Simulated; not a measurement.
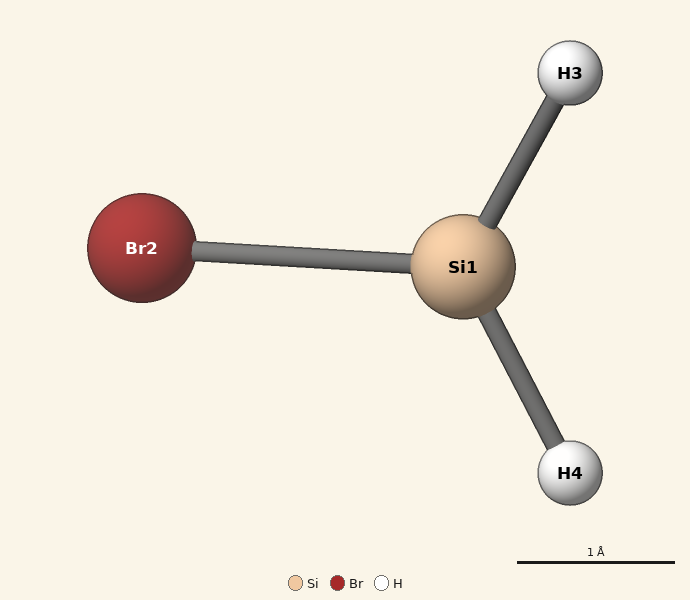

Numbered structure. The species has charge +1 and is a spin singlet. Computed geometry: PBE-D4/def2-SVP optimisation. No frequency run is at hand to confirm it as a minimum.

Which atoms are bonded, and how long are the bonds?

```csv
bond,length (Å)
Si1–Br2,2.127
Si1–H3,1.491
Si1–H4,1.491
```

Timing: the calculation behind this (4 atoms in its input) needed 3.3 s of wall time on 2 threads of Intel Xeon Platinum 8488C. The host was shared, so the time is rough. The program was a development build.
